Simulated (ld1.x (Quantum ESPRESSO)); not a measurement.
# An ultrasoft potential for silver, from input to tests

Do these settings give a usable potential? It is generated, then checked for transferability, scattering, ghosts and hardness.

The numbers are computed with ld1.x (Quantum ESPRESSO) 7.5 (PBE, scalar-relativistic, spin-unpolarised reference atom).

## Step 1: The atom and the settings

Typed settings, in words:

| Item | Value |
| --- | --- |
| element | silver (Ag, Z = 47) |
| type | ultrasoft |
| frozen core | [Ar] 3d10 |
| valence charge | 19 |
| reference configuration | 4s2 4p6 4d10 5s1 5p0 |
| partial waves | 4s (bound): rcut 1.20, rcutus 1.40 bohr; 5s (bound): rcut 1.20, rcutus 1.40 bohr; 4p (bound): rcut 1.35, rcutus 1.65 bohr; 5p (bound, empty): rcut 1.35, rcutus 1.65 bohr; 4d (bound): rcut 1.65, rcutus 2.15 bohr; 4d channel at 0.3 Ry: rcut 1.65, rcutus 2.15 bohr |
| local potential | all-electron potential smoothed inside 1.45 bohr (lloc = -1) |
| core correction | Bessel-smoothed model core, default radius (core density twice the valence density) |
| augmentation charge | built from norm-conserving waves at rcut, not smoothed further |

An earlier all-electron run gives the scale for the radii.

All-electron outer shells of the reference configuration (PBE, scalar-relativistic, ld1.x):

```json
{"shell": "3p", "level (eV)": "-557.49", "outermost node (bohr)": "0.15", "outermost maximum (bohr)": "0.32"}
{"shell": "3d", "level (eV)": "-358.48", "outermost node (bohr)": "–", "outermost maximum (bohr)": "0.27"}
{"shell": "4s", "level (eV)": "-95.05", "outermost node (bohr)": "0.44", "outermost maximum (bohr)": "0.82"}
{"shell": "4p", "level (eV)": "-58.57", "outermost node (bohr)": "0.44", "outermost maximum (bohr)": "0.87"}
{"shell": "4d", "level (eV)": "-7.44", "outermost node (bohr)": "0.43", "outermost maximum (bohr)": "1.04"}
{"shell": "5s", "level (eV)": "-4.40", "outermost node (bohr)": "1.11", "outermost maximum (bohr)": "2.49"}
{"shell": "5p", "level (eV)": "-0.74", "outermost node (bohr)": "1.25", "outermost maximum (bohr)": "3.86"}
```

## Step 2: Generation

Ag.in

```
 &input
   title='Ag', zed=47., rel=1, dft='PBE', iswitch=3,
   config='[Kr] 4d10 5s1 5p0',
   nld=3, rlderiv=2.35, eminld=-9.0, emaxld=5.0, deld=0.04
 /
 &inputp
   pseudotype=3, tm=.true., lloc=-1, rcloc=1.45,
   nlcc=.true., new_core_ps=.true.,
   file_pseudopw='Ag.UPF', file_wfcaegen='ae.wfc', file_wfcncgen='nc.wfc', file_beta='beta', file_chi='chi', file_wfcusgen='us.wfc'
 /
6
4S  1  0   2.00   0.00  1.20  1.40  0.0
5S  2  0   1.00   0.00  1.20  1.40  0.0
4P  2  1   6.00   0.00  1.35  1.65  0.0
5P  3  1   0.00   0.00  1.35  1.65  0.0
4D  3  2  10.00   0.00  1.65  2.15  0.0
4D  3  2   0.00   0.30  1.65  2.15  0.0
 &test
   configts(1)='4s2 4p6 4d10 5s1 5p0'
 /
```

Launch:

```
$ ld1.x < Ag.in > Ag.out
```

The output, Ag.out (without the banner and most projector matrices):

```text
     Program LD1 v.7.5
     --------------------------- All-electron run ----------------------------

     Ag
     scalar relativistic calculation

     atomic number is 47.00
     dft =PBE   lsd =0 sic =0 latt =0  beta=0.20 tr2=1.0E-14
     Exchange-correlation= PBE
                           (   1   4   3   4   0   0   0)
     mesh =1237 r(mesh) =  99.46963 a.u. xmin = -7.00 dx = 0.01250
     1 Ry =  13.60569312 eV, c = 137.03599908

     n l     nl                  e(Ry)          e(Ha)          e(eV)
     1 0     1S 1( 2.00)     -1861.7536      -930.8768    -25330.4483
     2 0     2S 1( 2.00)      -274.1154      -137.0577     -3729.5296
     2 1     2P 1( 6.00)      -245.8688      -122.9344     -3345.2153
     3 0     3S 1( 2.00)       -50.2523       -25.1262      -683.7174
     3 1     3P 1( 6.00)       -40.9750       -20.4875      -557.4932
     4 0     4S 1( 2.00)        -6.9861        -3.4931       -95.0511
     4 1     4P 1( 6.00)        -4.3046        -2.1523       -58.5668
     3 2     3D 1(10.00)       -26.3476       -13.1738      -358.4778
     4 2     4D 1(10.00)        -0.5471        -0.2735        -7.4433
     5 0     5S 1( 1.00)        -0.3237        -0.1619        -4.4046
     5 1     5P 1( 0.00)        -0.0541        -0.0271        -0.7367

     final scf error:  5.8E-15 reached in  29 iterations

     Etot =  -10632.075544 Ry,   -5316.037772 Ha, -144656.757108 eV

     Ekin =   11045.682223 Ry,    5522.841111 Ha,  150284.162659 eV
     Encl =  -25700.050737 Ry,  -12850.025369 Ha, -349667.003579 eV
     Eh   =    4320.465290 Ry,    2160.232645 Ha,   58782.924888 eV
     Exc  =    -298.172319 Ry,    -149.086160 Ha,   -4056.841075 eV

     normalization and overlap integrals

     s(1S/1S) =  1.000000  <r> =   0.0311  <r2> =    0.0013  r(max) =   0.0202
     s(2S/2S) =  1.000000  <r> =   0.1349  <r2> =    0.0215  r(max) =   0.1136
     s(2P/2P) =  1.000000  <r> =   0.1177  <r2> =    0.0169  r(max) =   0.0907
     s(3S/3S) =  1.000000  <r> =   0.3685  <r2> =    0.1553  r(max) =   0.3328
     s(3P/3P) =  1.000000  <r> =   0.3676  <r2> =    0.1569  r(max) =   0.3246
     s(4S/4S) =  1.000000  <r> =   0.9120  <r2> =    0.9431  r(max) =   0.8186
     s(4P/4P) =  1.000000  <r> =   1.0010  <r2> =    1.1499  r(max) =   0.8714
     s(3D/3D) =  1.000000  <r> =   0.3458  <r2> =    0.1425  r(max) =   0.2725
     s(4D/4D) =  1.000000  <r> =   1.4179  <r2> =    2.5077  r(max) =   1.0381
     s(5S/5S) =  1.000000  <r> =   3.1661  <r2> =   11.7172  r(max) =   2.4902
     s(5P/5P) =  1.000000  <r> =   5.3534  <r2> =   35.0967  r(max) =   3.8569

     ------------------------ End of All-electron run ------------------------

     --------------------- Generating US pseudopotential ---------------------

      Generating local potential from pseudized AE potential:
      Matching radius rcloc =   1.4500

      Local pseudo, rcloc= 1.455 Estimated cut-off energy=    12.04 Ry

      Computing core charge for nlcc:

       r > 0.59 : true rho core
      Core charge pseudized with two Bessel functions
      Integrated core pseudo-charge :  17.24

      Wfc   4S  rcut= 1.191  Using Troullier-Martins method
      Wfc-us  4S rcutus= 1.384  Estimated cut-off energy=    28.28 Ry

      Wfc   5S  rcut= 1.191  Using Troullier-Martins method
      Wfc-us  5S rcutus= 1.384  Estimated cut-off energy=    55.78 Ry

      Wfc   4P  rcut= 1.350  Using Troullier-Martins method
      Wfc-us  4P rcutus= 1.648  Estimated cut-off energy=    31.58 Ry

      Wfc   5P  rcut= 1.350  Using Troullier-Martins method
      Wfc-us  5P rcutus= 1.648  Estimated cut-off energy=    58.48 Ry

      Wfc   4D  rcut= 1.648  Using Troullier-Martins method
      Wfc-us  4D rcutus= 2.170  Estimated cut-off energy=    25.10 Ry

      Wfc   4D  rcut= 1.648  Using Troullier-Martins method
      Wfc-us  4D rcutus= 2.170  Estimated cut-off energy=    41.08 Ry

     ------------------- End of pseudopotential generation -------------------

     [... the all-electron block is printed once more ...]


     Computing logarithmic derivative in   2.35401

       Warning: n=3, l=1 expected 1 nodes, found 0
       Setting wfc to zero for this iteration
       (This warning will only be printed once per wavefunction)

       Zero norm: self consistency problem; state:  5 (l=  1, j=0.0)
     Computing logarithmic derivative in   2.35401
     Computing the partial wave expansion
     R is outside the sphere for l=    0 j= 0.00
     R is outside the sphere for l=    0 j= 0.00
     R is outside the sphere for l=    1 j= 0.00
     R is outside the sphere for l=    1 j= 0.00
     R is outside the sphere for l=    2 j= 0.00
     R is outside the sphere for l=    2 j= 0.00

     ---------------------- Testing the pseudopotential ----------------------

     Ag
     scalar relativistic calculation

     atomic number is 47.00   valence charge is 19.00
     dft =PBE   lsd =0 sic =0 latt =0  beta=0.20 tr2=1.0E-14
     mesh =1237 r(mesh) =  99.46963 xmin = -7.00 dx = 0.01250

     n l     nl             e AE (Ry)        e PS (Ry)    De AE-PS (Ry)
     1 0     4S   1( 2.00)       -6.98613       -7.06018        0.07406  !
     2 1     4P   1( 6.00)       -4.30458       -4.37551        0.07093  !
     3 2     4D   1(10.00)       -0.54707       -0.60992        0.06285  !
     2 0     5S   1( 1.00)       -0.32373       -0.25290       -0.07083  !
     3 1     5P   1( 0.00)       -0.05415       -0.05415        0.00000

     eps = 6.4E-15  iter = 24

     Etot =  -10632.075544 Ry,   -5316.037772 Ha, -144656.757108 eV
     Etotps =  -376.648148 Ry,    -188.324074 Ha,   -5124.559111 eV

     Ekin =      59.562627 Ry,      29.781314 Ha,     810.390829 eV
     Encl =    -620.870824 Ry,    -310.435412 Ha,   -8447.377901 eV
     Ehrt =     254.818258 Ry,     127.409129 Ha,    3466.979023 eV
     Ecxc =    -114.325343 Ry,     -57.162672 Ha,   -1555.475539 eV
     (Ecc =     -82.654272 Ry,     -41.327136 Ha,   -1124.568655 eV)
     Epseu=      44.167134 Ry,      22.083567 Ha,     600.924478 eV

     ---------------------- End of pseudopotential test ----------------------
```

It took 5.3 s on 1 thread of Neoverse-V1, shared host. This counts the later configuration tests of the new file too.

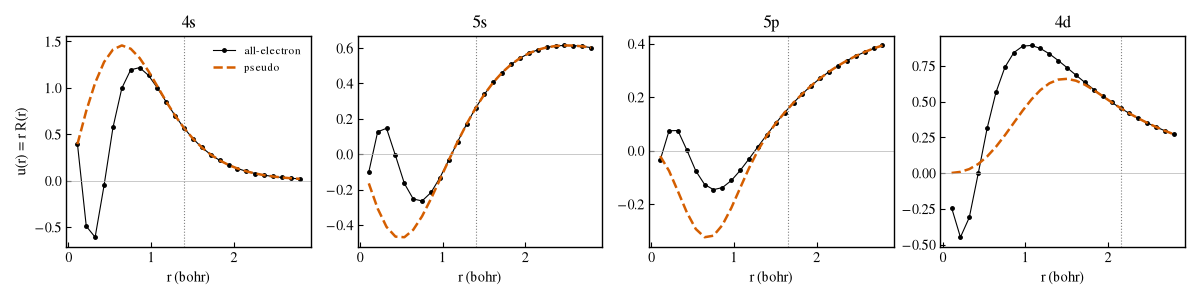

Bound waves of the atom and their pseudo partners (4s, 5s, 5p, 4d), with the matching radii dotted. The curves join 26 sampled radii, too few to resolve the innermost nodes.

[end of part 1 of 2]
